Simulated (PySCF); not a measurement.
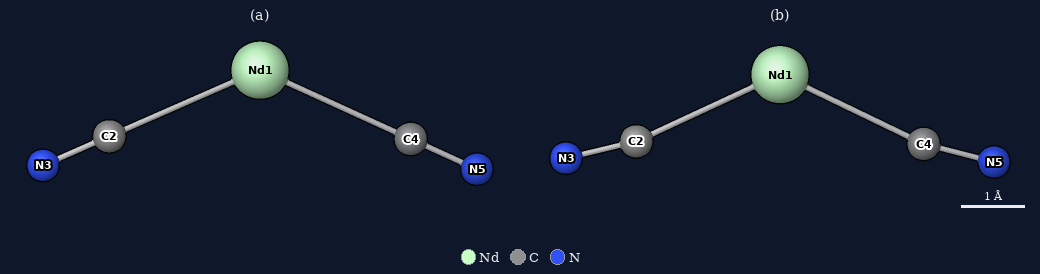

The structure of NdC2N2 before (left) and after (right) a relaxation, at one scale.

Style: ball-and-stick. Shown at a tilt.

Computed with RKS PBE0, Nd lcecp-0-SVP with ECP50, C def2-SVP, N def2-SVP; non-relativistic Hamiltonian with scalar-relativistic core potentials; density fitting in PySCF 2.14.0. (symmetry kept (C2v))

**Describe what moved and what it gained.**

The largest moves after the best rigid fit, 0.14 Å, are those of C2 and C4. Largest moves by element: C 0.14 Å, N 0.13 Å, Nd 0.07 Å. Near-neighbour distances that change, for instance: Nd1–C2 2.662 → 2.563 Å. Among the angles between lasting bonds that change: Nd1–C2–N3 180.0° → 168.6°, C2–Nd1–C4 131.8° → 129.3°. The energy falls by 6.50 kJ/mol in 17 geometry steps. The largest force component goes from 0.48 to 0.0037 eV/Å. The forces were under the threshold at step 8 (counted from 0), but the run went on from there.

Timing: the PySCF run behind this (5 atoms in its input) took 49 s of wall time on 2 threads of Arm Neoverse V1. The host was shared with other jobs.
